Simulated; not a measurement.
**A two-dimensional sheet of AlN of the honeycomb type: a line through an energy map**

One line of a two-coordinate grid on a two-dimensional sheet of AlN of the honeycomb type (2 atoms in the cell): lattice constant a of the sheet (both vectors scaled alike) is varied, at buckling: height of Al1 above N2 = 1.000 Å.

Computed with an electronic-structure code (DFT r2SCAN, scalar-relativistic, plane waves, PAW, unless a step's input says otherwise).

29 further runs of the same task are left out: 29 set aside as unsound or not needed.

## 1. The starting structure

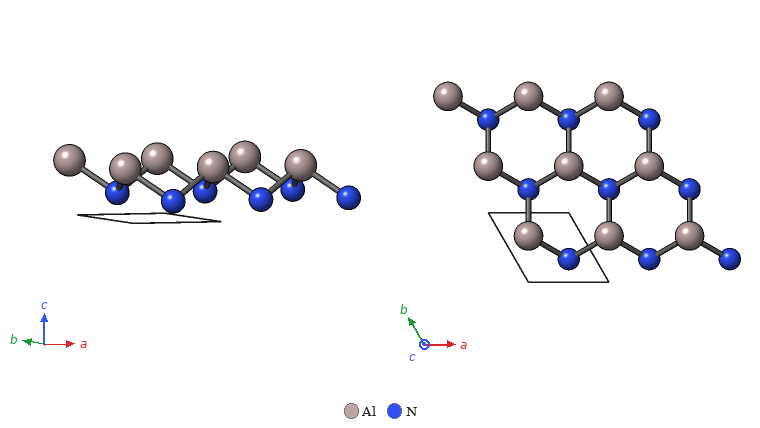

Start, viewed from the side (left, normal up) and from above (right); aluminium light grey, nitrogen blue; 3×3 surface cells (two deep in side views), with atoms on the cell's edges repeated; the outline under the slab is one cell, and the vacuum is left out.

Coordinates:

```xyz
2
Lattice="2.9100 0.0000 0.0000 -1.4550 2.5201 0.0000 0.0000 0.0000 28.0000" Properties=species:S:1:pos:R:3 pbc="T T T"
Al    0.0000    1.6801   14.5000
N     1.4550    0.8400   13.5000
```

This is the geometry of the first run shown, built on a cell relaxed beforehand with the same method.

## 2. Plan of the line

Atoms count from 1 in the order of the input.

The lattice constant and the buckling of a sheet are varied, nothing relaxed.

- lattice constant a of the sheet (both vectors scaled alike): 8 values from 2.91 to 3.26 Å
- buckling: height of Al1 above N2: 8 values from 0.000 to 1.000 Å

Nothing else is relaxed. Points are written as (first, second).

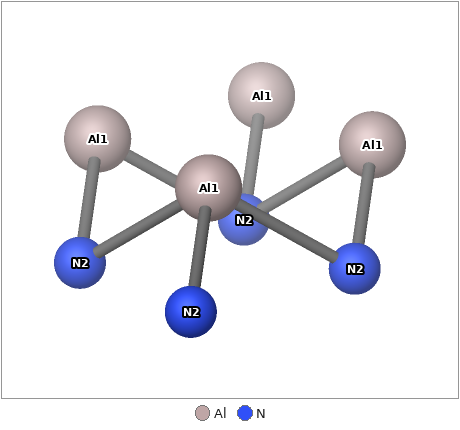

The geometry at (2.91 Å, 1.000 Å).

## 3. Grid point (2.91 Å, 1.000 Å)

Along c the cell is not periodic, so the sheet has no images above or below.

The input, input.yaml:

```yaml
crystal:
  lattice:
    - [2.91, 0.0, 0.0]
    - [-1.455, 2.520133925, 0.0]
    - [0.0, 0.0, 28.0]
  atoms:
    - { symbol: Al, position: [0.3333333333, 0.6666666667, 0.5178571429] }
    - { symbol: "N", position: [0.6666666667, 0.3333333333, 0.4821428571] }
  periodic: [true, true, false]
basis:
  ecutwfc: 500
kpoints:
  mp_grid: { grid: [9, 9, 1] }
hamiltonian:
  xc: r2scan
scf:
  occupations: { method: gaussian, width: 0.02 }
output:
  forces: true
  stress: true
  eigenvalues: true
```

The run is started by

```sh
$ dft run input.yaml --threads 4 --pin off --max-ram 12288MiB --backend cpu --events-out ev --progress --plain --runs-dir out
```

The log of the run, shortened:

```text
Warning: RAYON_NUM_THREADS=4 ignored (pool sized by the plan → 4); use --threads N
[...]
Pseudopotentials: kind: paw
Pseudopotential: Al, paw, valence charge 3, recommended cutoff 500 eV (meta_gga), Al.paw
Pseudopotential: N, paw, valence charge 5, recommended cutoff 500 eV (meta_gga), N.paw
Functional definition: r2SCAN
[...]
Crystal: 2 atoms, lattice volume = 205.341 Å³
Basis set: ecut = 500 eV, 5215 PW (Γ), exchange–correlation on 96×96×864 points (64 copies of the dense FFT grid, shifted against one another)
Bands: 8, of which v1, the nominal top of the filled ones, is band 4 counted from 1 (3 counted from 0)
Symmetry: 6 space group operations
Space group: P3m1 (ITA 156), of the structure as read, at distance tolerance 5.9e-5 Å
k-points: 12 of 81 (time reversal used)
[...]
SCF iter   1: F=—  HF=-924.044988 eV  |F-HF|=—  |Δ(HF+E_count)|=         —  Δρ=6.41e-3  dr2=3.20e-1  dr2_τ=8.30e-2  ethr=1.77e-3  ⟨swp⟩=12.8  Hψ=1340  notcnv=0
[...]
SCF iter  10: F=-924.058019 eV  HF=-924.058019 eV  |F-HF|=9.67e-9  |Δ(HF+E_count)|=   1.20e-7  Δρ=1.18e-6  dr2=3.88e-9  dr2_τ=5.60e-11  ethr=1.25e-9  ⟨swp⟩=9.3  Hψ=569  notcnv=0
[...]
SCF converged after 10 iterations
Free energy (F): -924.058019 eV
[...]
E sigma→0 (E₀):  -924.057757 eV
Entropy (-TS):   -0.000523 eV (-0.262 meV/atom)
Fermi energy:    -5.467255 eV
[...]
--- Forces (eV/Å), atoms counted from 1 ---
  atom   1  Al    -0.00000000    -0.00000000    -5.58995643
  atom   2  N      0.00000000     0.00000000     5.59000416
[...]
--- 2D stress c σ (N/m, compression-positive) ---
        2.098882       0.000000       0.000000
        0.000000       2.098882       0.000000
        0.000000       0.000000       0.000000
  P = ½ c Tr σ = 2.0989 N/m
--- Band table (eV; the first three rows and the last of 12) ---
  k-point 0: bands = ["-20.9568", "-11.2552", "-6.0522", "-5.2120", "-5.2120", "-2.3320 (-2.3382°)", "-1.4479", "-0.2694"]
[...]
  ° read free of the cell's end (the report's vacuum.weakly_bound_levels)
```

Wall time 2.3 s (4 threads of Intel Xeon 6975P-C (Granite Rapids), shared host); peak memory 0.88 GiB.

This gives work function 3.43 eV (top face), 7.51 eV (bottom face).

## 4. The run at (2.96 Å, 1.000 Å)

input.yaml: that of step 3 with these lines changed.

```diff
@@ -2,4 +2,4 @@
   lattice:
-    - [2.91, 0.0, 0.0]
-    - [-1.455, 2.520133925, 0.0]
+    - [2.96, 0.0, 0.0]
+    - [-1.48, 2.5634351952, 0.0]
     - [0.0, 0.0, 28.0]
```

The run is started by

```sh
$ dft run input.yaml --threads 4 --pin off --max-ram 12288MiB --backend cpu --events-out ev --progress --plain --runs-dir out
```

The log of the run:

```text
[... 36 lines left out ...]
SCF 1 converged in 8 iterations: F = -924.073574 eV  dr2 = 5.28e-8
SCF converged after 8 iterations
Free energy (F): -924.073574 eV
Harris-Foulkes:  -924.073574 eV  (|F-HF|=1.38e-8)
Internal energy: -924.073050 eV  (E = F + TS)
E sigma→0 (E₀):  -924.073312 eV
Entropy (-TS):   -0.000524 eV (-0.262 meV/atom)
Fermi energy:    -5.389134 eV
--- Per-component energies (eV) ---
  E_band       = -87.373415
  E_kinetic    = 148.321956
  E_local      = -4957.173501  (includes V_loc(G=0)·N_el)
  E_nonlocal   = 55.105918
  E_hartree    = 2397.238126
  E_xc         = -93.975738
  E_vxc        = -113.117237  (∫ρ·V_xc dr)
  E_paw        = -600.923129  (= ΣΔE_a)
  E_vpaw       = -21.673521  (= ΣTr[D̂ρ^β])
  E_aug_tail   = 0.000015  (compensation charges beyond the density's cutoff)
  E_vtau       = 6.693718  (kinetic-family band-sum trace: ∫τ·v_τ [+ j·A + Jᵃ·Aᵃ] dr)
  E_ewald      = 2127.422976
  E_core_change = -0.089673  (= ΣΔE_core)
  E_smearing   = -0.000524  (= −TS)
  E_closure    = 0.000000  (closes the sum)
  Σ components = -924.073574   (vs F -924.073574, Δ=0.00e0)
--- Forces (eV/Å), atoms counted from 1 ---
  atom   1  Al    -0.00000000    -0.00000000    -5.83623539
  atom   2  N      0.00000000     0.00000000     5.83616019
  max |Σ_I F_I| component: 7.52e-5 eV/Å
--- 2D stress c σ (N/m, compression-positive) ---
        0.002925      -0.000000       0.000000
       -0.000000       0.002925       0.000000
        0.000000       0.000000       0.000000
  P = ½ c Tr σ = 0.0029 N/m
--- Band table (eV; the first three rows and the last of 12) ---
  k-point 0: bands = ["-20.6730", "-11.0371", "-5.8913", "-5.2358", "-5.2358", "-2.3328 (-2.3397°)", "-1.4597", "-0.2860"]
  k-point 1: bands = ["-20.5148", "-10.8142", "-6.0839", "-5.5778", "-5.3754", "-2.0483 (-2.0553°)", "-1.1746", "0.0061"]
  k-point 2: bands = ["-20.0788", "-10.2114", "-7.4511", "-5.7058", "-5.2081", "-1.2340 (-1.2397°)", "-0.3453", "0.8153"]
  k-point 11: bands = ["-18.7467", "-9.1982", "-9.1699", "-7.0007", "-2.7572", "-2.2038", "-0.0531", "4.7260"]
  ° read free of the cell's end (the report's vacuum.weakly_bound_levels)
```

It took 2.3 s on 4 threads of Intel Xeon 6975P-C (Granite Rapids), shared host; peak memory 0.89 GiB.

From the log: work function 3.33 eV (top face), 7.45 eV (bottom face).

## 5. Point (3.01 Å, 1.000 Å)

input.yaml: that of step 4 with these lines changed.

```diff
@@ -2,4 +2,4 @@
   lattice:
-    - [2.96, 0.0, 0.0]
-    - [-1.48, 2.5634351952, 0.0]
+    - [3.01, 0.0, 0.0]
+    - [-1.505, 2.6067364654, 0.0]
     - [0.0, 0.0, 28.0]
```

The run is started by

```sh
$ dft run input.yaml --threads 4 --pin off --max-ram 12288MiB --backend cpu --events-out ev --progress --plain --runs-dir out
```

The log of the run, shortened:

```text
Warning: RAYON_NUM_THREADS=4 ignored (pool sized by the plan → 4); use --threads N
[...]
[... 4 set-up lines as earlier in the session ...]
[...]
Crystal: 2 atoms, lattice volume = 219.696 Å³
Basis set: ecut = 500 eV, 5683 PW (Γ), exchange–correlation on 96×96×864 points (64 copies of the dense FFT grid, shifted against one another)
Bands: 8, of which v1, the nominal top of the filled ones, is band 4 counted from 1 (3 counted from 0)
[... 1 set-up line as earlier in the session ...]
Space group: P3m1 (ITA 156), of the structure as read, at distance tolerance 6.0e-5 Å
k-points: 12 of 81 (time reversal used)
[...]
SCF iter   1: F=—  HF=-924.067444 eV  |F-HF|=—  |Δ(HF+E_count)|=         —  Δρ=8.78e-3  dr2=5.91e-1  dr2_τ=8.19e-2  ethr=1.77e-3  ⟨swp⟩=11.6  Hψ=1261  notcnv=0
[...]
SCF iter   9: F=-924.056620 eV  HF=-924.056621 eV  |F-HF|=5.19e-8  |Δ(HF+E_count)|=   1.69e-8  Δρ=4.11e-6  dr2=6.48e-8  dr2_τ=1.81e-9  ethr=1.25e-9  ⟨swp⟩=8.9  Hψ=672  notcnv=0
[...]
SCF converged after 9 iterations
Free energy (F): -924.056620 eV
[...]
E sigma→0 (E₀):  -924.056345 eV
Entropy (-TS):   -0.000551 eV (-0.276 meV/atom)
Fermi energy:    -5.500906 eV
[...]
--- Forces (eV/Å), atoms counted from 1 ---
  atom   1  Al    -0.00000000     0.00000000    -5.89127814
  atom   2  N      0.00000000    -0.00000000     5.89114841
[...]
--- 2D stress c σ (N/m, compression-positive) ---
       -2.041247       0.000000       0.000000
        0.000000      -2.041247       0.000000
        0.000000       0.000000       0.000000
  P = ½ c Tr σ = -2.0412 N/m
--- Band table (eV; the first three rows and the last of 12) ---
  k-point 0: bands = ["-20.5040", "-10.8877", "-5.7992", "-5.3538", "-5.3538", "-2.3042 (-2.3111°)", "-1.4358", "-0.2733"]
[...]
  ° read free of the cell's end (the report's vacuum.weakly_bound_levels)
```

It took 2.2 s on 4 threads of Intel Xeon 6975P-C (Granite Rapids), shared host; peak memory 0.89 GiB.

This gives work function 3.47 eV (top face), 7.53 eV (bottom face).

## 6. A run with other settings

input.yaml: that of step 5 with these lines changed.

```diff
@@ -10,3 +10,3 @@
 basis:
-  ecutwfc: 500
+  ecutwfc: "80 eV"
 kpoints:
@@ -17,5 +17,6 @@
   occupations: { method: gaussian, width: 0.02 }
+  max_iter: 80
 output:
   forces: true
+  eigenvalues: true
   stress: true
-  eigenvalues: true
```

The run is started by

```sh
$ dft run input.yaml --threads 4 --pin off --max-ram 12288MiB --backend cpu --events-out ev --progress --plain --runs-dir out
```

The log of the run, shortened:

```text
Warning: basis.ecutwfc = 80 eV is below the records' recommended 500 eV, and the density's cutoff is lower with it unless basis.ecutrho_ratio is high enough to keep the records' density cutoff: compare with a run at a higher cutoff
Warning: RAYON_NUM_THREADS=4 ignored (pool sized by the plan → 4); use --threads N
[...]
[... 4 set-up lines as earlier in the session ...]
[...]
Crystal: 2 atoms, lattice volume = 219.696 Å³
Basis set: ecut = 80 eV, 353 PW (Γ), exchange–correlation on 36×36×360 points (64 copies of the dense FFT grid, shifted against one another)
Bands: 8, of which v1, the nominal top of the filled ones, is band 4 counted from 1 (3 counted from 0)
[... 2 set-up lines as earlier in the session ...]
k-points: 12 of 81 (time reversal used)
[...]
SCF iter   1: F=—  HF=-905.374792 eV  |F-HF|=—  |Δ(HF+E_count)|=         —  Δρ=9.96e-2  dr2=5.96e1  dr2_τ=1.76e0  ethr=1.77e-3  ⟨swp⟩=9.3  Hψ=1057  notcnv=0
[...]
SCF iter  19: F=-895.881198 eV  HF=-895.881198 eV  |F-HF|=5.57e-9  |Δ(HF+E_count)|=   3.47e-8  Δρ=5.58e-7  dr2=4.92e-9  dr2_τ=9.22e-11  ethr=1.25e-9  ⟨swp⟩=6.7  Hψ=725  notcnv=0
[...]
SCF converged after 19 iterations
Free energy (F): -895.881198 eV
[...]
E sigma→0 (E₀):  -895.880384 eV
Entropy (-TS):   -0.001627 eV (-0.814 meV/atom)
Fermi energy:    -5.050793 eV
[...]
--- Forces (eV/Å), atoms counted from 1 ---
  atom   1  Al    -0.00000000     0.00000000    -2.98174086
  atom   2  N      0.00000000    -0.00000000     2.98115795
[...]
--- 2D stress c σ (N/m, compression-positive) ---
        9.269181      -0.000000       0.000000
       -0.000000       9.269181       0.000000
        0.000000       0.000000       0.000000
  P = ½ c Tr σ = 9.2692 N/m
--- Band table (eV; the first three rows and the last of 12) ---
  k-point 0: bands = ["-27.5330", "-11.9526", "-5.6772", "-4.5083", "-4.5083", "-2.2663", "-1.3147", "-0.4519"]
[...]
```

Wall time 0.54 s (4 threads of Intel Xeon 6975P-C (Granite Rapids), shared host); peak memory 0.33 GiB.

## 7. Can this result be trusted?

The program finished normally, with warnings (cutoff below recommended, slab electrons at coulomb cutoff). Its log warns: «basis.ecutwfc = 80 eV is below the records' recommended 500 eV ...»

The suspect setting: basis.ecutwfc is 80 eV. The cutoff lies far under what these potentials need. The potentials' recommended cutoff is 500 eV.

The way back: set basis.ecutwfc to 500.

| run | ending | energy change | gap (eV) | force (eV/Å) | cycles | time |
| --- | --- | --- | --- | --- | --- | --- |
| step 5 | converged | 0 | 0.00 | 5.89 | 9 | 2.2 s |
| altered | converged | +14.09 eV/atom | 0.00 | 2.98 | 19 | 0.54 s |

Changing the cutoff moves the energy by +14.09 eV/atom, and the largest force goes from 5.89 to 2.98 eV/Å. The lower cutoff gives the higher energy: the smaller basis describes the state less well. The log warns that the cutoff is under what these potentials recommend, so the shift is basis error. Cost: 19 SCF cycles against 9, 0.54 s against 2.2 s.

## 8. The run at (3.06 Å, 1.000 Å)

input.yaml: that of step 5 with these lines changed.

```diff
@@ -2,4 +2,4 @@
   lattice:
-    - [3.01, 0.0, 0.0]
-    - [-1.505, 2.6067364654, 0.0]
+    - [3.06, 0.0, 0.0]
+    - [-1.53, 2.6500377356, 0.0]
     - [0.0, 0.0, 28.0]
```

The run is started by

```sh
$ dft run input.yaml --threads 4 --pin off --max-ram 12288MiB --backend cpu --events-out ev --progress --plain --runs-dir out
```

The log of the run, shortened:

```text
[...]
SCF converged after 12 iterations
Free energy (F): -924.013239 eV
[...]
E sigma→0 (E₀):  -924.012435 eV
Entropy (-TS):   -0.001608 eV (-0.804 meV/atom)
Fermi energy:    -5.288622 eV
[...]
--- Forces (eV/Å), atoms counted from 1 ---
  atom   1  Al    -0.00000000    -0.00000000    -6.27464548
  atom   2  N      0.00000000     0.00000000     6.27471500
[...]
--- 2D stress c σ (N/m, compression-positive) ---
       -3.136676       0.000000       0.000000
        0.000000      -3.136676       0.000000
        0.000000       0.000000       0.000000
  P = ½ c Tr σ = -3.1367 N/m
--- Band table (eV; the first three rows and the last of 12) ---
  k-point 0: bands = ["-20.0512", "-10.5595", "-5.5205", "-5.1662", "-5.1662", "-2.3336 (-2.3452°)", "-1.5104", "-0.3337"]
[...]
  ° read free of the cell's end (the report's vacuum.weakly_bound_levels)
```

Wall time 3.1 s (4 threads of Intel Xeon 6975P-C (Granite Rapids), shared host); peak memory 0.9 GiB.

Read from this run: work function 3.15 eV (top face), 7.43 eV (bottom face).

## 9. Changed: ecutrho_ratio 6, dr2_threshold 1.0e-09

input.yaml: that of step 8 with these lines changed.

```diff
@@ -11,2 +11,3 @@
   ecutwfc: 500
+  ecutrho_ratio: 6
 kpoints:
@@ -17,5 +18,6 @@
   occupations: { method: gaussian, width: 0.02 }
+  convergence: { dr2_threshold: 1.0e-09 }
 output:
   forces: true
+  eigenvalues: true
   stress: true
-  eigenvalues: true
```

The run is started by

```sh
$ dft run input.yaml --threads 4 --pin off --max-ram 12288MiB --backend cpu --events-out ev --progress --plain --runs-dir out
```

The log of the run, shortened:

```text
Warning: output.stress: scf.convergence.dr2_threshold = 1e-9 eV is looser than the 2e-10 eV advised for a printed stress (1e-10 eV for each atom of the cell: 2). What an SCF threshold leaves in a stress goes as its square root, and in the free energy as the threshold itself, and one [...]
Warning: RAYON_NUM_THREADS=4 ignored (pool sized by the plan → 4); use --threads N
[...]
[... 4 set-up lines as earlier in the session ...]
[...]
Crystal: 2 atoms, lattice volume = 227.055 Å³
Basis set: ecut = 500 eV, 5839 PW (Γ), exchange–correlation on 120×120×1024 points (64 copies of the dense FFT grid, shifted against one another)
Bands: 8, of which v1, the nominal top of the filled ones, is band 4 counted from 1 (3 counted from 0)
[... 1 set-up line as earlier in the session ...]
Space group: P3m1 (ITA 156), of the structure as read, at distance tolerance 6.1e-5 Å
k-points: 12 of 81 (time reversal used)
[...]
SCF iter   1: F=—  HF=-924.036398 eV  |F-HF|=—  |Δ(HF+E_count)|=         —  Δρ=8.43e-3  dr2=5.73e-1  dr2_τ=7.46e-2  ethr=1.77e-3  ⟨swp⟩=11.3  Hψ=1254  notcnv=0
[...]
SCF iter  15: F=-924.013237 eV  HF=-924.013237 eV  |F-HF|=2.33e-11  |Δ(HF+E_count)|=  2.59e-10  Δρ=6.24e-8  dr2=1.87e-11  dr2_τ=2.36e-12  ethr=1.25e-11  ⟨swp⟩=6.1  Hψ=446  notcnv=0
[...]
SCF converged after 15 iterations
Free energy (F): -924.013237 eV
[...]
E sigma→0 (E₀):  -924.012433 eV
Entropy (-TS):   -0.001608 eV (-0.804 meV/atom)
Fermi energy:    -5.288373 eV
[...]
--- Forces (eV/Å), atoms counted from 1 ---
  atom   1  Al    -0.00000000    -0.00000000    -6.27485926
  atom   2  N      0.00000000     0.00000000     6.27486121
[...]
--- 2D stress c σ (N/m, compression-positive) ---
       -3.136421       0.000000       0.000000
        0.000000      -3.136421       0.000000
        0.000000       0.000000       0.000000
  P = ½ c Tr σ = -3.1364 N/m
--- Band table (eV; the first three rows and the last of 12) ---
  k-point 0: bands = ["-20.0509", "-10.5592", "-5.5203", "-5.1660", "-5.1660", "-2.3329 (-2.3447°)", "-1.5110", "-0.3318"]
[...]
  ° read free of the cell's end (the report's vacuum.weakly_bound_levels)
```

Run time: 4.1 s. Hardware: 4 threads of Intel Xeon 6975P-C (Granite Rapids), shared host; peak memory 1.4 GiB.

| run | ending | energy change | gap (eV) | force (eV/Å) | cycles | time |
| --- | --- | --- | --- | --- | --- | --- |
| step 8 | converged | 0 | 0.00 | 6.27 | 12 | 3.1 s |
| variant | converged | 0.0 meV/atom | 0.00 | 6.27 | 15 | 4.1 s |

Changing the numerical grids and convergence setting hardly moves the energy: 0.0 meV/atom.

## 10. Grid point (3.11 Å, 1.000 Å)

input.yaml: that of step 8 with these lines changed.

```diff
@@ -2,4 +2,4 @@
   lattice:
-    - [3.06, 0.0, 0.0]
-    - [-1.53, 2.6500377356, 0.0]
+    - [3.11, 0.0, 0.0]
+    - [-1.555, 2.6933390058, 0.0]
     - [0.0, 0.0, 28.0]
```

The run is started by

```sh
$ dft run input.yaml --threads 4 --pin off --max-ram 12288MiB --backend cpu --events-out ev --progress --plain --runs-dir out
```

The log of the run, shortened:

```text
[...]
SCF converged after 10 iterations
Free energy (F): -923.952901 eV
[...]
E sigma→0 (E₀):  -923.952639 eV
Entropy (-TS):   -0.000524 eV (-0.262 meV/atom)
Fermi energy:    -5.095506 eV
[...]
--- Forces (eV/Å), atoms counted from 1 ---
  atom   1  Al     0.00000000     0.00000000    -6.51626383
  atom   2  N     -0.00000000     0.00000000     6.51614007
[...]
--- 2D stress c σ (N/m, compression-positive) ---
       -4.210740       0.000000       0.000000
        0.000000      -4.210740       0.000000
        0.000000       0.000000       0.000000
  P = ½ c Tr σ = -4.2107 N/m
--- Band table (eV; the first three rows and the last of 12) ---
  k-point 0: bands = ["-19.6809", "-10.2797", "-5.2886", "-5.0433", "-5.0433", "-2.3151 (-2.3359°)", "-1.5411", "-0.3657"]
[...]
  ° read free of the cell's end (the report's vacuum.weakly_bound_levels)
```

Wall time 2.5 s (4 threads of Intel Xeon 6975P-C (Granite Rapids), shared host); peak memory 0.9 GiB.

From the log: work function 2.88 eV (top face), 7.31 eV (bottom face).

## 11. Point (3.16 Å, 1.000 Å)

input.yaml: that of step 10 with these lines changed.

```diff
@@ -2,4 +2,4 @@
   lattice:
-    - [3.11, 0.0, 0.0]
-    - [-1.555, 2.6933390058, 0.0]
+    - [3.16, 0.0, 0.0]
+    - [-1.58, 2.7366402759, 0.0]
     - [0.0, 0.0, 28.0]
```

The run is started by

```sh
$ dft run input.yaml --threads 4 --pin off --max-ram 12288MiB --backend cpu --events-out ev --progress --plain --runs-dir out
```

The log of the run, shortened:

```text
[...]
SCF converged after 10 iterations
Free energy (F): -923.872092 eV
[...]
E sigma→0 (E₀):  -923.871952 eV
Entropy (-TS):   -0.000279 eV (-0.139 meV/atom)
Fermi energy:    -5.026595 eV
[...]
--- Forces (eV/Å), atoms counted from 1 ---
  atom   1  Al    -0.00000000    -0.00000000    -6.59035847
  atom   2  N      0.00000000     0.00000000     6.59030517
[...]
--- 2D stress c σ (N/m, compression-positive) ---
       -5.320635       0.000000       0.000000
        0.000000      -5.320635       0.000000
        0.000000       0.000000       0.000000
  P = ½ c Tr σ = -5.3206 N/m
--- Band table (eV; the first three rows and the last of 12) ---
  k-point 0: bands = ["-19.4340", "-10.0794", "-5.1365", "-5.0266", "-5.0266", "-2.2706 (-2.3021°)", "-1.5320", "-0.3641"]
[...]
  ° read free of the cell's end (the report's vacuum.weakly_bound_levels)
```

Wall time 2.5 s (4 threads of Intel Xeon 6975P-C (Granite Rapids), shared host); peak memory 0.91 GiB.

This gives work function 2.79 eV (top face), 7.26 eV (bottom face).

(Continued in part 2 of 2.)
